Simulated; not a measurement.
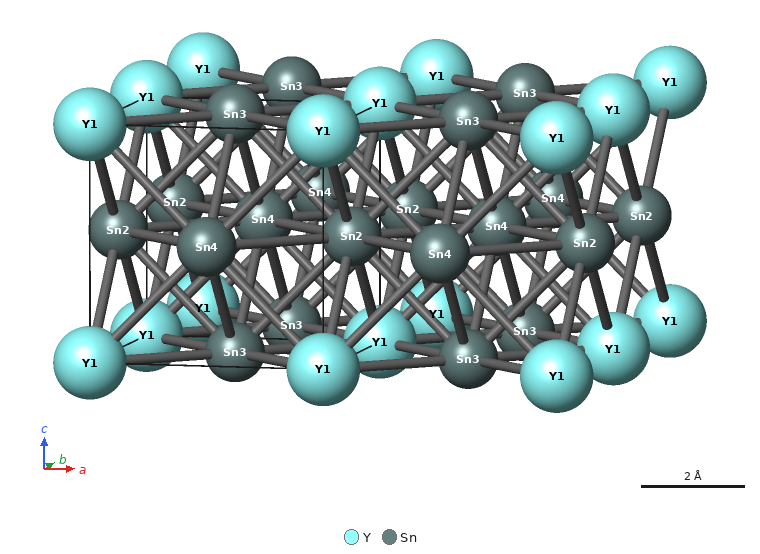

Fig. 1: The input geometry (ball-and-stick view of the cell of the calculation, repeated 2 × 2 × 1, seen slightly off an axis; atoms are numbered from 1 in the order of the input). An atom can appear more than once, as a periodic image.

Run report: YSn$_{3}$, single-point calculation

The run: single-point calculation of YSn$_{3}$ (Pm-3m, 4 atoms in the cell). Method and program: DFT r2SCAN, scalar-relativistic, plane waves, PAW, no spin polarisation.

It belongs to a series of runs on one base structure; here: bands on a fine mesh, Fermi surface. Figures and captions count atoms from 1; the log counts them from 0 in places.

Output:
```
Engine: dft, aarch64-unknown-linux-gnu
Pseudopotentials: kind: paw
Pseudopotential: Y, paw, valence charge 11, recommended cutoff 500 eV (meta_gga), Y.paw
Pseudopotential: Sn, paw, valence charge 14, recommended cutoff 500 eV (meta_gga), Sn.paw
Functional definition: r2SCAN
  parameter k0 = 0.174
  parameter k1 = 0.065
  parameter a1 = 4.9479
  exchange = r2scan_x(k0 = k0, k1 = k1, a1 = a1)
  correlation = r2scan_c
Crystal: 4 atoms, lattice volume = 101.586 Å³
Basis set: ecut = 500 eV, 2553 PW (Γ), exchange–correlation on 144×144×144 points (64 copies of the dense FFT grid, shifted against one another)
Bands: 32, of which v1, the nominal top of the filled ones, is band 27 counted from 1 (26 counted from 0)
Symmetry: 48 space group operations
Space group: Pm-3m (ITA 221), of the structure as read, at distance tolerance 4.7e-5 Å
k-points: 35 of 512
Non-local potential: Y, projectors of the file, l = 0: 3, l = 1: 2, l = 2: 2, l = 3: 1
Non-local potential: Sn, projectors of the file, l = 0: 2, l = 1: 2, l = 2: 2, l = 3: 2
PAW form: soft (Blöchl's): semilocal exchange-correlation on the pseudo side does not see the compensation charge
PAW frozen core: Y, regenerated for the run's functional (the file was generated under x = pbe(κ = 0.804, μ = 0.2195149727645171), c = pbe(β = 0.06672455060314922))
PAW frozen core: Sn, regenerated for the run's functional (the file was generated under x = pbe(κ = 0.804, μ = 0.2195149727645171), c = pbe(β = 0.06672455060314922))
PAW one-centre angular grid: Y, 590 points (default); XC on 160 Gauss nodes
PAW one-centre angular grid: Sn, 590 points (default); XC on 249 of its mesh's 2787 points in the sphere
Initial density: superposition of atomic densities (neutral atoms: chi_scale 0, normalization atom), corrected by the library's trained network
Initial wavefunctions: pseudopotential atomic-orbital guess
Functional: x = r2scan, c = r2scan; τ floored in thin density (d = 2e-4 eV/Å³)
SCF iter   1: F=—  HF=-21977.207363 eV  |F-HF|=—  |Δ(HF+E_count)|=         —  Δρ=6.09e-3  dr2=7.66e-2  dr2_τ=6.67e-3  ethr=1.77e-3  ⟨swp⟩=6.2  Hψ=4696  notcnv=0
preconditioner: auto → Kerker (q_TF=auto, 2.448 Å⁻¹)  [metal: Δε(μ)=0.030 eV  Ē_g=19.470 eV  σ=0.050 eV  W_gap=0.33  n_scr=26 (ndim 8)  ℏωp=26.3 eV  f_vac=0.000  D(μ)=3.13/eV (n_scr^D=26)]
SCF iter   2: F=—  HF=-21977.265010 eV  |F-HF|=—  |Δ(HF+E_count)|=   5.76e-2  Δρ=3.94e-3  dr2=3.91e-2  dr2_τ=2.65e-4  ethr=1.44e-4  ⟨swp⟩=2.2  Hψ=1813  notcnv=0  defer=39
SCF iter   3: F=—  HF=-21977.259930 eV  |F-HF|=—  |Δ(HF+E_count)|=   5.08e-3  Δρ=7.17e-4  dr2=5.27e-4  dr2_τ=2.09e-4  ethr=7.38e-5  ⟨swp⟩=2.6  Hψ=2154  notcnv=0  defer=39
SCF iter   4: F=—  HF=-21977.260340 eV  |F-HF|=—  |Δ(HF+E_count)|=   4.09e-4  Δρ=3.15e-4  dr2=1.21e-4  dr2_τ=5.56e-6  ethr=9.94e-7  ⟨swp⟩=2.0  Hψ=1972  notcnv=0  defer=39
SCF iter   5: F=—  HF=-21977.260424 eV  |F-HF|=—  |Δ(HF+E_count)|=   8.40e-5  Δρ=1.15e-4  dr2=2.32e-5  dr2_τ=7.72e-7  ethr=2.29e-7  ⟨swp⟩=2.0  Hψ=2007  notcnv=0  defer=39
SCF iter   6: F=—  HF=-21977.260450 eV  |F-HF|=—  |Δ(HF+E_count)|=   2.60e-5  Δρ=3.86e-5  dr2=3.50e-6  dr2_τ=1.06e-7  ethr=4.38e-8  ⟨swp⟩=2.0  Hψ=1878  notcnv=0  defer=39
SCF iter   7: F=—  HF=-21977.260450 eV  |F-HF|=—  |Δ(HF+E_count)|=   1.34e-7  Δρ=8.62e-6  dr2=9.38e-8  dr2_τ=3.60e-9  ethr=6.60e-9  ⟨swp⟩=2.0  Hψ=1809  notcnv=0  defer=39
SCF iter   8: F=—  HF=-21977.260450 eV  |F-HF|=—  |Δ(HF+E_count)|=   2.00e-7  Δρ=1.80e-6  dr2=3.39e-9  dr2_τ=5.70e-11  ethr=1.77e-10  ⟨swp⟩=2.0  Hψ=1975  notcnv=0  defer=39
SCF iter   9: F=—  HF=-21977.260450 eV  |F-HF|=—  |Δ(HF+E_count)|=   9.01e-9  Δρ=3.23e-7  dr2=1.45e-10  dr2_τ=5.48e-12  ethr=6.40e-12  ⟨swp⟩=2.0  Hψ=1975  notcnv=0  defer=39
SCF iter  10: F=—  HF=-21977.260450 eV  |F-HF|=—  |Δ(HF+E_count)|=  2.47e-10  Δρ=8.00e-8  dr2=1.22e-11  dr2_τ=2.85e-13  ethr=1.00e-12  ⟨swp⟩=2.0  Hψ=1343  notcnv=0  defer=39
SCF iter  11: F=-21977.260450 eV  HF=-21977.260450 eV  |F-HF|=3.64e-12  |Δ(HF+E_count)|=  3.64e-12  Δρ=2.41e-8  dr2=1.03e-12  dr2_τ=3.53e-14  ethr=1.00e-12  ⟨swp⟩=10.8  Hψ=5322  notcnv=0
the search or the solves at the SCF's close seem to have found levels that the self-consistency loop had missed (the run counts 1). By its estimate they hold under 1e-12 electrons; where the run keeps them, the occupations were computed again with them
SCF 1 converged in 11 iterations: F = -21977.260450 eV  dr2 = 1.03e-12
  greatest PAW one-centre occupation: 0.995 electrons in one spin orbital (limit 2), on the Y atom at site 0 (counted from 0), in its partial waves of l = 0
```

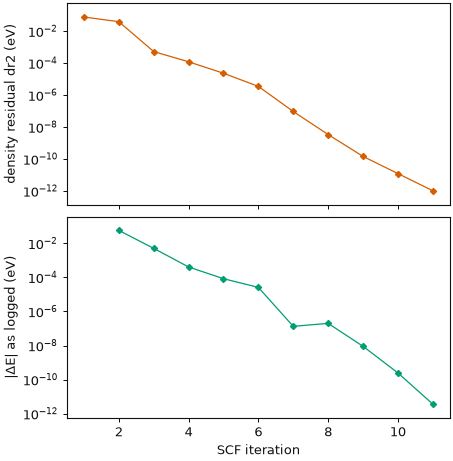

Fig. 2: Convergence of the self-consistent field: density residual dr2 and size of the energy change against the SCF iteration. The residual falls at every step.

```
NSCF: frozen V_eff on 56 k-points
SCF converged after 11 iterations
Free energy (F): -21977.260450 eV
Harris-Foulkes:  -21977.260450 eV  (|F-HF|=3.64e-12)
Internal energy: -21977.256729 eV  (E = F + TS)
E sigma→0 (E₀):  -21977.258590 eV
Entropy (-TS):   -0.003721 eV (-0.930 meV/atom)
Fermi energy:    12.394861 eV
--- Per-component energies (eV) ---
  E_band       = -318.154060
  E_kinetic    = 866.992976
  E_local      = -2895.718182  (includes V_loc(G=0)·N_el)
  E_nonlocal   = -48.964071
  E_hartree    = 1703.681243
  E_xc         = -1294.382716
  E_vxc        = -539.252647  (∫ρ·V_xc dr)
  E_paw        = -15319.277516  (= ΣΔE_a)
  E_vpaw       = -1140.983507  (= ΣTr[D̂ρ^β])
  E_aug_tail   = 0.000003  (compensation charges beyond the density's cutoff)
  E_vtau       = 32.408873  (kinetic-family band-sum trace: ∫τ·v_τ [+ j·A + Jᵃ·Aᵃ] dr)
  E_ewald      = -4991.640471
  E_core_change = 2.052006  (= ΣΔE_core)
  E_smearing   = -0.003721  (= −TS)
  E_closure    = -0.000000  (closes the sum)
  Σ components = -21977.260450   (vs F -21977.260450, Δ=0.00e0)
--- Forces (eV/Å), atoms counted from 1 ---
  atom   1  Y      0.00000000    -0.00000000    -0.00000000
  atom   2  Sn     0.00000000     0.00000000     0.00000000
  atom   3  Sn     0.00000000     0.00000000     0.00000000
  atom   4  Sn     0.00000000    -0.00000000     0.00000000
  max |Σ_I F_I| component: 1.98e-28 eV/Å
--- Stress (GPa, compression-positive) ---
        1.230521       0.000000       0.000000
        0.000000       1.230521       0.000000
       -0.000000       0.000000       1.230521
  P = ⅓ Tr σ = 1.2305 GPa (12.305 kbar)
--- Band table (eV; the first three rows and the last of 35) ---
  k-point 0: bands = ["-32.5935", "-11.9437", "-11.9437", "-11.9437", "-10.0540", "-10.0540", "-10.0540", "-10.0508", "-9.9139", "-9.9139", "-9.8616", "-9.8616", "-9.8616", "-9.8597", "-9.8597", "-9.7457", "-9.7457", "-9.7457", "-9.7291", "0.7839", "6.9391", "6.9391", "8.9149", "8.9149", "8.9149", "13.7208", "13.7208", "13.7208", "14.0465", "14.2346", "14.2346", "14.2346"]
  k-point 1: bands = ["-32.5934", "-11.9506", "-11.9460", "-11.9460", "-10.0524", "-10.0426", "-10.0426", "-10.0426", "-9.9122", "-9.9075", "-9.8647", "-9.8632", "-9.8594", "-9.8586", "-9.8586", "-9.7576", "-9.7576", "-9.7457", "-9.7347", "0.9060", "6.2287", "7.0253", "8.9685", "8.9685", "9.5417", "12.9091", "13.0192", "13.0192", "13.7428", "14.3952", "14.7755", "15.1269"]
  k-point 2: bands = ["-32.5931", "-11.9671", "-11.9515", "-11.9515", "-10.0484", "-10.0204", "-10.0100", "-10.0100", "-9.9084", "-9.8900", "-9.8791", "-9.8672", "-9.8587", "-9.8518", "-9.8518", "-9.7908", "-9.7908", "-9.7502", "-9.7457", "1.2648", "5.0398", "7.2690", "9.1038", "9.1038", "10.5576", "11.6030", "12.3628", "12.3628", "13.7979", "14.7103", "15.3203", "15.8114"]
  k-point 34: bands = ["-32.5915", "-11.9647", "-11.9647", "-11.9647", "-9.9876", "-9.9876", "-9.9876", "-9.9526", "-9.9475", "-9.9475", "-9.9475", "-9.8760", "-9.8760", "-9.8760", "-9.8340", "-9.8340", "-9.7466", "-9.7466", "-9.7466", "4.7319", "4.7319", "4.7319", "6.9610", "8.2813", "8.2813", "8.2813", "13.3345", "14.9737", "14.9737", "15.8247", "15.8247", "15.8247"]
--- Fermi surface from the table of eigenstates, both spin states counted (twice the sheets' area in a run without spin) ---
  How far the three rows differ hints at the mesh's error and does not bound it.
  reading                E - E_F (eV)   area (Å⁻²)  resistivity times mean free path along x, y, z (Ω·m²), under one mean free path over the surface
  by tetrahedra                0.0369       31.838  9.6023e-16  9.6023e-16  9.6023e-16
  by the states' slopes  not read: the table lacks a row of a band that the level cuts (widen output.eigenstates.e_range, raise output.eigenstates.top_band)
  on every second point        0.0640       16.937  1.8050e-15  1.8050e-15  1.8050e-15
```

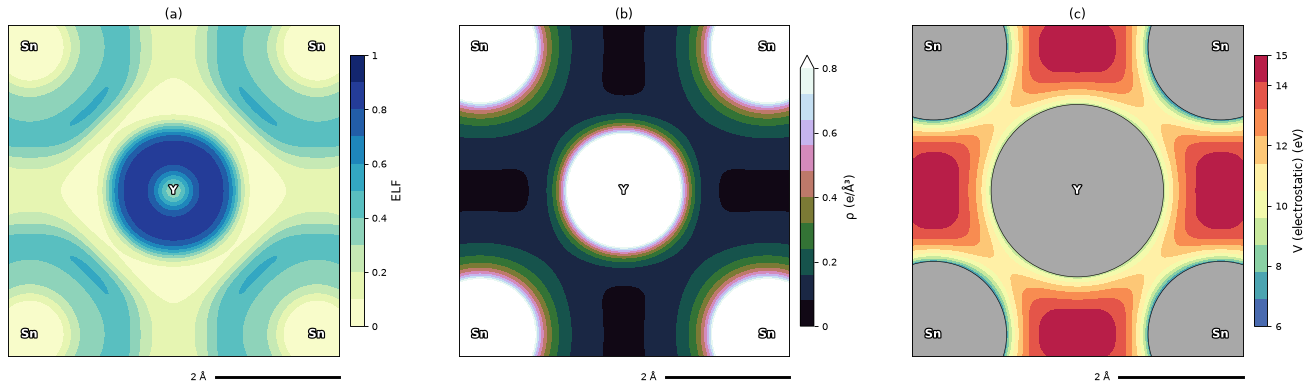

Fig. 3: (a) electron localisation function; (b) valence charge density (pseudo); (c) electrostatic potential (local pseudopotential plus Hartree) felt by an electron on the (001) plane of the conventional cell. Grey discs, where drawn, cover atomic cores. Atoms in the plane: Y and Sn. Y–Sn (3.30 Å): the density is about 0.15 e/Å³ at the midpoint; the ELF peaks at about 0.50 in the valence shell of Sn, 1.4 Å from its nucleus, and drops to about 0.10 between the two atoms (no shared electron pair). Away from the nuclei the density in this plane falls to 0.07 e/Å³ at its lowest. The strong features right at Y lie inside the PAW spheres (semicore, d or f shells) and say nothing about bonding. Outside the cores the potential energy rises away from the atoms and is highest about 2.3 Å from the nearest atoms; outside the discs it spans about 8 eV, and its zero is arbitrary. Core electrons are frozen (PAW), so the fields are smoothed inside the atomic spheres.

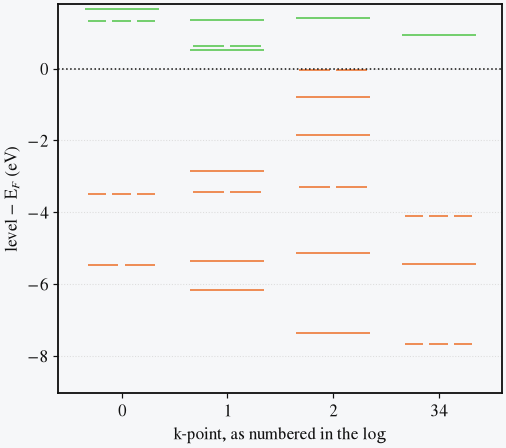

Fig. 4: Kohn–Sham levels near the Fermi level (dotted) at the few k-points that the log prints; levels within 0.02 eV of each other stand side by side. The system is metallic on the full mesh.

This output came from the following input.

The input:
```yaml
crystal:
  lattice:
    - [4.6659987706, 0.0, 0.0]
    - [0.0, 4.6659987706, 0.0]
    - [0.0, 0.0, 4.6659987706]
  atoms:
    - { symbol: "Y", position: [0.0, 0.0, 0.0] }
    - { symbol: Sn, position: [0.0, 0.5, 0.5] }
    - { symbol: Sn, position: [0.5, 0.5, 0.0] }
    - { symbol: Sn, position: [0.5, 0.0, 0.5] }
basis:
  ecutwfc: 500
  ecutrho_ratio: 4
kpoints:
  mp_grid: { grid: [8, 8, 8] }
hamiltonian:
  xc: r2scan
scf:
  occupations: { method: gaussian, width: 0.05 }
output:
  forces: true
  stress: true
  eigenvalues: true
  eigenstates:
    nscf_kmesh: { grid: [10, 10, 10] }
    de_dk: true
    e_range: [-2.5, 2.5]
  write_density: true
  write_potential: true
  elf: true
  volumetric_format: npy
```

Command:
```bash
dft run input.yaml --threads 4 --pin off --max-ram 9216MiB --backend cpu --events-out ev --progress --plain --runs-dir out
```

Key numbers:

```csv
quantity,value
outcome,converged
space group (tolerance 0.01 Å),Pm-3m (221)
electrons treated,53
free energy,−21977.2605 eV
Fermi energy,12.395 eV
gap on the k-point mesh,none (metallic)
pressure,1.23 GPa
largest force (length of the vector),under 0.001 eV/Å
hardware,"4 threads of Arm Neoverse V1, 24 GiB of memory available, shared host"
wall time,11 s (CPU time 42 s)
peak memory,0.66 GiB
```
